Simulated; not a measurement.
# C₂H₂NS−: an energy map over bond length N1–H5 and angle H5–N1–C2

Aim: map the energy of C2H2NS, SMILES N=C1[CH-]S1, charge −1 over two coordinates, and find its wells, ridges and stiffness.

Program: an electronic-structure code. Level of theory: RKS B3LYP-D4/def2-SVPD. These are calculated values, not measurements.

### 1 Where the work starts

6 atoms, charge -1, spin multiplicity 1.

Atoms are counted from 1 here; the program's logs count them from 0.

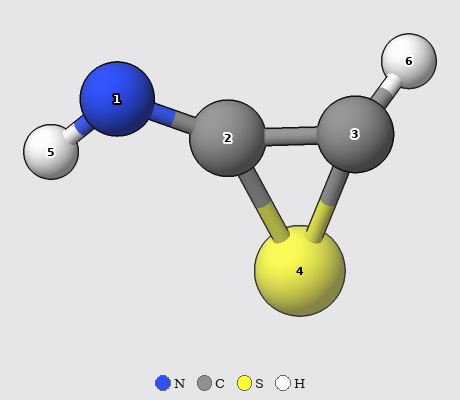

The starting geometry (nitrogen blue, carbon grey, sulfur yellow, hydrogen white); atoms are numbered from 1 in the order of the file.

As a file:

```tsv
atom	x (Å)	y (Å)	z (Å)
N1	-0.19324	1.22788	-0.84098
C2	-0.03511	0.25433	-0.01632
C3	0.61055	-0.34302	1.04120
S4	-0.94655	-1.36090	0.40610
H5	-1.01038	1.07445	-1.44111
H6	1.57474	-0.85275	0.85112
```

This geometry comes from a loose relaxation at PBE in a small basis, which is not shown.

### 2 Geometry optimisation

The input, input.yaml:

```yaml
crystal:
  periodic: [false, false, false]
  atoms:
    - { symbol: "N", position_ang: [-0.193244, 1.227881, -0.840977] }
    - { symbol: C, position_ang: [-0.035112, 0.254334, -0.01632] }
    - { symbol: C, position_ang: [0.610547, -0.343015, 1.041205] }
    - { symbol: S, position_ang: [-0.946551, -1.360898, 0.406096] }
    - { symbol: H, position_ang: [-1.01038, 1.074451, -1.441112] }
    - { symbol: H, position_ang: [1.57474, -0.852753, 0.851118] }
total_charge: -1
basis:
  gaussian: { orbitals: def2-SVPD }
hamiltonian:
  xc: { name: B3LYP }
  dispersion: d4
output:
  forces: true
relax:
  f_tol: 0.003
  max_steps: 120
```

Command:

```
dft run input.yaml --threads 1 --pin off --max-ram 2560MiB --backend cpu --events-out ev --progress --plain --runs-dir out
```

The log of the run:

```text
Warning: RAYON_NUM_THREADS=1 ignored (pool sized by the plan → 1); use --threads N
The last accepted step is kept in <dir> (removed where the run ends without a failure and the disk answers)
Engine: dft, x86_64-unknown-linux-gnu
Functional definition: B3LYP
  parameter a0 = 0.2
  parameter ax = 0.72
  parameter ac = 0.81
  exchange = (1 - a0 - ax)*slater_x + ax*b88_x + a0*exact_x
  correlation = (1 - ac)*vwn_rpa_c + ac*lyp_c
916 factors; their error is unknown
mean field evaluation 1: about -14422.4826 eV, gradient 3.4e1 eV
mean field evaluation 2: about -14416.7832 eV, gradient 6.0e1 eV
mean field evaluation 4: about -14425.1023 eV, gradient 3.4e0 eV
mean field evaluation 8: about -14425.1350 eV, gradient 1.4e-1 eV
mean field evaluation 16: about -14425.1844 eV, gradient 1.4e-4 eV
mean field -14425.18437557 eV, -530.1157480610 hartree, gradient 3.3e-5 eV, S^2 0.000000; 0 other end points of the search recorded, 0 dependent functions left out
the calculation of the forces begins
reference -14425.18461032 eV, -530.1157566878 hartree; 19, 19 occupied and 84, 84 virtual orbitals, 916 factors
relax step   1: F+E_penalty+E_count = -14425.42481601 eV  Δ(F+E_penalty+E_count) = +0.000e0 eV  max|allowed force component| = 5.229e-1 eV/Å  Δτ_max = 0.0000 Å  (29 SCF iters, accepted)
these checks for a lower state are left out or cut short: starts, cluster_reference, orbital_swaps, neighbouring_geometries, increment
916 factors; their error is unknown
mean field -14425.19250479 eV, -530.1160468042 hartree, gradient 1.8e-5 eV, S^2 0.000000; 0 other end points of the search recorded, 0 dependent functions left out
the calculation of the forces begins
reference -14425.19273950 eV, -530.1160554298 hartree; 19, 19 occupied and 84, 84 virtual orbitals, 916 factors
relax step   2: F+E_penalty+E_count = -14425.43349403 eV  Δ(F+E_penalty+E_count) = -8.678e-3 eV  max|allowed force component| = 1.494e-1 eV/Å  Δτ_max = 0.0132 Å  (34 SCF iters, accepted)
these checks for a lower state are left out or cut short: starts, cluster_reference, orbital_swaps, neighbouring_geometries, increment
916 factors; their error is unknown
mean field evaluation 32: about -14425.1939 eV, gradient 1.8e-5 eV
mean field -14425.19394014 eV, -530.1160995524 hartree, gradient 1.8e-5 eV, S^2 0.000000; 0 other end points of the search recorded, 0 dependent functions left out
the calculation of the forces begins
reference -14425.19417490 eV, -530.1161081798 hartree; 19, 19 occupied and 84, 84 virtual orbitals, 916 factors
relax step   3: F+E_penalty+E_count = -14425.43517412 eV  Δ(F+E_penalty+E_count) = -1.680e-3 eV  max|allowed force component| = 5.819e-2 eV/Å  Δτ_max = 0.0086 Å  (34 SCF iters, accepted)
these checks for a lower state are left out or cut short: starts, cluster_reference, orbital_swaps, neighbouring_geometries, increment
916 factors; their error is unknown
mean field -14425.19424377 eV, -530.1161107108 hartree, gradient 1.8e-5 eV, S^2 0.000000; 0 other end points of the search recorded, 0 dependent functions left out
the calculation of the forces begins
reference -14425.19447864 eV, -530.1161193419 hartree; 19, 19 occupied and 84, 84 virtual orbitals, 916 factors
relax step   4: F+E_penalty+E_count = -14425.43548831 eV  Δ(F+E_penalty+E_count) = -3.142e-4 eV  max|allowed force component| = 5.082e-2 eV/Å  Δτ_max = 0.0045 Å  (34 SCF iters, accepted)
these checks for a lower state are left out or cut short: starts, cluster_reference, orbital_swaps, neighbouring_geometries, increment
916 factors; their error is unknown
mean field -14425.19429503 eV, -530.1161125945 hartree, gradient 1.8e-5 eV, S^2 0.000000; 0 other end points of the search recorded, 0 dependent functions left out
the calculation of the forces begins
reference -14425.19452991 eV, -530.1161212261 hartree; 19, 19 occupied and 84, 84 virtual orbitals, 916 factors
relax step   5: F+E_penalty+E_count = -14425.43555956 eV  Δ(F+E_penalty+E_count) = -7.125e-5 eV  max|allowed force component| = 6.065e-2 eV/Å  Δτ_max = 0.0024 Å  (35 SCF iters, accepted)
these checks for a lower state are left out or cut short: starts, cluster_reference, orbital_swaps, neighbouring_geometries, increment
916 factors; their error is unknown
mean field -14425.19443061 eV, -530.1161175770 hartree, gradient 1.9e-5 eV, S^2 0.000000; 0 other end points of the search recorded, 0 dependent functions left out
the calculation of the forces begins
reference -14425.19466567 eV, -530.1161262152 hartree; 19, 19 occupied and 84, 84 virtual orbitals, 916 factors
relax step   6: F+E_penalty+E_count = -14425.43586727 eV  Δ(F+E_penalty+E_count) = -3.077e-4 eV  max|allowed force component| = 6.710e-2 eV/Å  Δτ_max = 0.0062 Å  (35 SCF iters, accepted)
these checks for a lower state are left out or cut short: starts, cluster_reference, orbital_swaps, neighbouring_geometries, increment
916 factors; their error is unknown
mean field -14425.19461847 eV, -530.1161244807 hartree, gradient 1.9e-5 eV, S^2 0.000000; 0 other end points of the search recorded, 0 dependent functions left out
the calculation of the forces begins
reference -14425.19485364 eV, -530.1161331232 hartree; 19, 19 occupied and 84, 84 virtual orbitals, 916 factors
relax step   7: F+E_penalty+E_count = -14425.43610569 eV  Δ(F+E_penalty+E_count) = -2.384e-4 eV  max|allowed force component| = 3.062e-2 eV/Å  Δτ_max = 0.0046 Å  (34 SCF iters, accepted)
these checks for a lower state are left out or cut short: starts, cluster_reference, orbital_swaps, neighbouring_geometries, increment
916 factors; their error is unknown
mean field evaluation 64: about -14425.1947 eV, gradient 9.7e-5 eV
mean field -14425.19470188 eV, -530.1161275458 hartree, gradient 1.9e-5 eV, S^2 0.000000; 0 other end points of the search recorded, 0 dependent functions left out
the calculation of the forces begins
reference -14425.19493712 eV, -530.1161361910 hartree; 19, 19 occupied and 84, 84 virtual orbitals, 916 factors
relax step   8: F+E_penalty+E_count = -14425.43624214 eV  Δ(F+E_penalty+E_count) = -1.364e-4 eV  max|allowed force component| = 2.398e-2 eV/Å  Δτ_max = 0.0088 Å  (34 SCF iters, accepted)
these checks for a lower state are left out or cut short: starts, cluster_reference, orbital_swaps, neighbouring_geometries, increment
916 factors; their error is unknown
mean field -14425.19471347 eV, -530.1161279719 hartree, gradient 1.9e-5 eV, S^2 0.000000; 0 other end points of the search recorded, 0 dependent functions left out
the calculation of the forces begins
reference -14425.19494877 eV, -530.1161366189 hartree; 19, 19 occupied and 84, 84 virtual orbitals, 916 factors
relax step   9: F+E_penalty+E_count = -14425.43629237 eV  Δ(F+E_penalty+E_count) = -5.023e-5 eV  max|allowed force component| = 7.311e-3 eV/Å  Δτ_max = 0.0028 Å  (36 SCF iters, accepted)
these checks for a lower state are left out or cut short: starts, cluster_reference, orbital_swaps, neighbouring_geometries, increment
916 factors; their error is unknown
mean field -14425.19473895 eV, -530.1161289082 hartree, gradient 1.9e-5 eV, S^2 0.000000; 0 other end points of the search recorded, 0 dependent functions left out
the calculation of the forces begins
reference -14425.19497422 eV, -530.1161375542 hartree; 19, 19 occupied and 84, 84 virtual orbitals, 916 factors
relax step  10: F+E_penalty+E_count = -14425.43630070 eV  Δ(F+E_penalty+E_count) = -8.327e-6 eV  max|allowed force component| = 2.946e-3 eV/Å  Δτ_max = 0.0010 Å  (35 SCF iters, accepted)
916 factors; their error is unknown
mean field evaluation 96: about -14425.1947 eV, gradient 1.8e-3 eV
mean field -14425.19473895 eV, -530.1161289082 hartree, gradient 2.4e-5 eV, S^2 0.000000; 1 other end points of the search recorded, 0 dependent functions left out
the calculation of the forces begins
reference -14425.19497422 eV, -530.1161375542 hartree; 19, 19 occupied and 84, 84 virtual orbitals, 916 factors
Total energy: -14425.43653597 eV, -530.1250147847 hartree
Atom 0 at    -0.190224     1.210018    -0.831371 Å, force    -0.000665    -0.002466     0.001628 eV/Å
Atom 1 at    -0.039661     0.247128    -0.005949 Å, force     0.000997     0.001443    -0.001180 eV/Å
Atom 2 at     0.623037    -0.320291     1.053204 Å, force    -0.002946     0.001455    -0.000525 eV/Å
Atom 3 at    -0.954772    -1.348988     0.384823 Å, force     0.000525     0.000749    -0.000100 eV/Å
Atom 4 at    -0.999725     1.058180    -1.429486 Å, force     0.001106    -0.000490     0.001133 eV/Å
Atom 5 at     1.561345    -0.846048     0.828788 Å, force     0.000984    -0.000691    -0.000956 eV/Å
Dipole moment:    -0.088976    -0.150489    -0.327183 e Å
```

It took 18 s on 1 thread of Intel Xeon 6975P-C (Granite Rapids), shared host; peak memory 0.2 GiB.

The steps of the relaxation:

```tsv
step	energy from step 1 (eV)	largest force component (eV/Å)
1	0.0000	0.5229
2	-0.0087	0.1494
3	-0.0104	0.0582
4	-0.0107	0.0508
5	-0.0107	0.0607
6	-0.0111	0.0671
7	-0.0113	0.0306
8	-0.0114	0.0240
9	-0.0115	0.0073
10	-0.0115	0.0029
```

Distances of close pairs at the start and the end, largest changes first:

```tsv
bond	before (Å)	after (Å)	change (Å)
C3–S4	1.966	1.999	+0.033
C2–S4	1.902	1.881	-0.021
N1–C2	1.286	1.277	-0.008
C3–H6	1.107	1.099	-0.008
N1–H5	1.025	1.018	-0.008
C2–C3	1.376	1.372	-0.003
```

### 3 Plan of the scan

First coordinate, bond length N1–H5: 15 values from 0.875 to 1.425 Å. Second coordinate, angle H5–N1–C2: 15 values from 66.2 to 156.2 °.

Nothing else is relaxed (all other coordinates rigid). Energies count from the relaxed molecule at the same level. Points are written as (first, second).

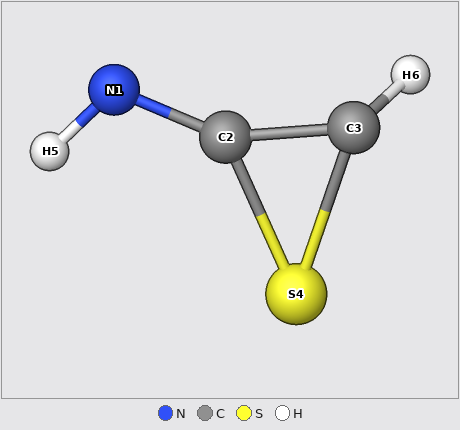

The geometry at (0.993 Å, 111.2°).

Of the runs on the grid, 3 are shown in the steps below; the others differ only in the two coordinates.

### 4 Point (0.993 Å, 111.2°)

The input, input.yaml:

```yaml
crystal:
  periodic: [false, false, false]
  atoms:
    - { symbol: "N", position_ang: [-0.190224, 1.210018, -0.831371] }
    - { symbol: C, position_ang: [-0.039661, 0.247128, -0.005949] }
    - { symbol: C, position_ang: [0.623037, -0.320291, 1.053204] }
    - { symbol: S, position_ang: [-0.954772, -1.348988, 0.384823] }
    - { symbol: H, position_ang: [-0.979825, 1.062417, -1.415145] }
    - { symbol: H, position_ang: [1.561345, -0.846048, 0.828788] }
total_charge: -1
basis:
  gaussian: { orbitals: def2-SVPD }
hamiltonian:
  xc: { name: B3LYP }
  dispersion: d4
output:
  forces: true
```

Command:

```
dft run input.yaml --threads 1 --pin off --max-ram 2560MiB --backend cpu --events-out ev --progress --plain --runs-dir out
```

The log of the run:

```text
Warning: RAYON_NUM_THREADS=1 ignored (pool sized by the plan → 1); use --threads N
Engine: dft, x86_64-unknown-linux-gnu
Functional definition: B3LYP
  parameter a0 = 0.2
  parameter ax = 0.72
  parameter ac = 0.81
  exchange = (1 - a0 - ax)*slater_x + ax*b88_x + a0*exact_x
  correlation = (1 - ac)*vwn_rpa_c + ac*lyp_c
916 factors; their error is unknown
mean field evaluation 1: about -14422.3390 eV, gradient 3.5e1 eV
mean field evaluation 2: about -14416.1953 eV, gradient 6.2e1 eV
mean field evaluation 4: about -14425.0913 eV, gradient 3.7e0 eV
mean field evaluation 8: about -14425.1311 eV, gradient 1.5e-1 eV
mean field evaluation 16: about -14425.1806 eV, gradient 1.4e-4 eV
mean field -14425.18062159 eV, -530.1156101048 hartree, gradient 3.4e-5 eV, S^2 0.000000; 0 other end points of the search recorded, 0 dependent functions left out
the calculation of the forces begins
reference -14425.18085713 eV, -530.1156187608 hartree; 19, 19 occupied and 84, 84 virtual orbitals, 916 factors
Total energy: -14425.42250872 eV, -530.1244992929 hartree
Atom 0 at    -0.190224     1.210018    -0.831371 Å, force     0.883565     0.114930     0.686157 eV/Å
Atom 1 at    -0.039661     0.247128    -0.005949 Å, force     0.049448     0.027985     0.027442 eV/Å
Atom 2 at     0.623037    -0.320291     1.053204 Å, force    -0.011699    -0.000268    -0.010757 eV/Å
Atom 3 at    -0.954772    -1.348988     0.384823 Å, force    -0.004312     0.001206    -0.005494 eV/Å
Atom 4 at    -0.979825     1.062417    -1.415145 Å, force    -0.918120    -0.143019    -0.697798 eV/Å
Atom 5 at     1.561345    -0.846048     0.828788 Å, force     0.001118    -0.000833     0.000450 eV/Å
Dipole moment:    -0.088649    -0.150422    -0.326628 e Å
```

It took 1.6 s on 1 thread of Intel Xeon 6975P-C (Granite Rapids), shared host; peak memory 0.19 GiB.

On the map this point reads 0.014 eV.

### 5 Grid point (1.189 Å, 91.9°)

Edit input.yaml of step 4 so:

```diff
@@ -7,3 +7,3 @@
     - { symbol: S, position_ang: [-0.954772, -1.348988, 0.384823] }
-    - { symbol: H, position_ang: [-0.979825, 1.062417, -1.415145] }
+    - { symbol: H, position_ang: [-1.154059, 0.702771, -1.308282] }
     - { symbol: H, position_ang: [1.561345, -0.846048, 0.828788] }
```

Command:

```
dft run input.yaml --threads 1 --pin off --max-ram 2560MiB --backend cpu --events-out ev --progress --plain --runs-dir out
```

The log of the run:

```text
Warning: RAYON_NUM_THREADS=1 ignored (pool sized by the plan → 1); use --threads N
Engine: dft, x86_64-unknown-linux-gnu
Functional definition: B3LYP
  parameter a0 = 0.2
  parameter ax = 0.72
  parameter ac = 0.81
  exchange = (1 - a0 - ax)*slater_x + ax*b88_x + a0*exact_x
  correlation = (1 - ac)*vwn_rpa_c + ac*lyp_c
916 factors; their error is unknown
mean field evaluation 1: about -14422.0218 eV, gradient 3.3e1 eV
mean field evaluation 2: about -14416.5173 eV, gradient 5.7e1 eV
mean field evaluation 4: about -14424.4797 eV, gradient 2.9e0 eV
mean field evaluation 8: about -14424.5036 eV, gradient 7.8e-2 eV
mean field evaluation 16: about -14424.5532 eV, gradient 1.5e-4 eV
mean field -14424.55321386 eV, -530.0925532959 hartree, gradient 2.5e-5 eV, S^2 0.000000; 0 other end points of the search recorded, 0 dependent functions left out
the calculation of the forces begins
reference -14424.55345133 eV, -530.0925620228 hartree; 19, 19 occupied and 84, 84 virtual orbitals, 916 factors
Total energy: -14424.79709047 eV, -530.1015155963 hartree
Atom 0 at    -0.190224     1.210018    -0.831371 Å, force    -4.026642    -2.198696    -1.831589 eV/Å
Atom 1 at    -0.039661     0.247128    -0.005949 Å, force     0.895010    -0.357670     1.015328 eV/Å
Atom 2 at     0.623037    -0.320291     1.053204 Å, force     0.140463     0.020755     0.131960 eV/Å
Atom 3 at    -0.954772    -1.348988     0.384823 Å, force    -0.015608    -0.008147     0.022498 eV/Å
Atom 4 at    -1.154059     0.702771    -1.308282 Å, force     3.006040     2.573449     0.681328 eV/Å
Atom 5 at     1.561345    -0.846048     0.828788 Å, force     0.000738    -0.029690    -0.019524 eV/Å
Dipole moment:    -0.057676    -0.215934    -0.255560 e Å
```

It took 1.7 s on 1 thread of Intel Xeon 6975P-C (Granite Rapids), shared host; peak memory 0.19 GiB.

On the map this point reads 0.64 eV.

### 6 Point (1.032 Å, 111.2°)

Edit input.yaml of step 5 so:

```diff
@@ -7,3 +7,3 @@
     - { symbol: S, position_ang: [-0.954772, -1.348988, 0.384823] }
-    - { symbol: H, position_ang: [-1.154059, 0.702771, -1.308282] }
+    - { symbol: H, position_ang: [-1.010837, 1.05662, -1.438073] }
     - { symbol: H, position_ang: [1.561345, -0.846048, 0.828788] }
```

Command:

```
dft run input.yaml --threads 1 --pin off --max-ram 2560MiB --backend cpu --events-out ev --progress --plain --runs-dir out
```

The log of the run:

```text
Warning: RAYON_NUM_THREADS=1 ignored (pool sized by the plan → 1); use --threads N
Engine: dft, x86_64-unknown-linux-gnu
Functional definition: B3LYP
  parameter a0 = 0.2
  parameter ax = 0.72
  parameter ac = 0.81
  exchange = (1 - a0 - ax)*slater_x + ax*b88_x + a0*exact_x
  correlation = (1 - ac)*vwn_rpa_c + ac*lyp_c
916 factors; their error is unknown
mean field evaluation 1: about -14422.4716 eV, gradient 3.4e1 eV
mean field evaluation 2: about -14416.7248 eV, gradient 6.0e1 eV
mean field evaluation 4: about -14425.1090 eV, gradient 3.4e0 eV
mean field evaluation 8: about -14425.1413 eV, gradient 1.4e-1 eV
mean field evaluation 16: about -14425.1906 eV, gradient 1.4e-4 eV
mean field -14425.19060026 eV, -530.1159768141 hartree, gradient 3.4e-5 eV, S^2 0.000000; 0 other end points of the search recorded, 0 dependent functions left out
the calculation of the forces begins
reference -14425.19083559 eV, -530.1159854625 hartree; 19, 19 occupied and 84, 84 virtual orbitals, 916 factors
Total energy: -14425.43234767 eV, -530.1248608676 hartree
Atom 0 at    -0.190224     1.210018    -0.831371 Å, force    -0.435216    -0.055989    -0.337824 eV/Å
Atom 1 at    -0.039661     0.247128    -0.005949 Å, force    -0.029825    -0.012319    -0.021286 eV/Å
Atom 2 at     0.623037    -0.320291     1.053204 Å, force     0.001890     0.002293     0.005282 eV/Å
Atom 3 at    -0.954772    -1.348988     0.384823 Å, force     0.003487     0.000495     0.003140 eV/Å
Atom 4 at    -1.010837     1.056620    -1.438073 Å, force     0.458743     0.065997     0.352445 eV/Å
Atom 5 at     1.561345    -0.846048     0.828788 Å, force     0.000921    -0.000476    -0.001756 eV/Å
Dipole moment:    -0.089073    -0.150461    -0.327472 e Å
```

It took 1.6 s on 1 thread of Intel Xeon 6975P-C (Granite Rapids), shared host; peak memory 0.19 GiB.

Energy on the map's scale: 0.0042 eV.

[end of part 1 of 2]
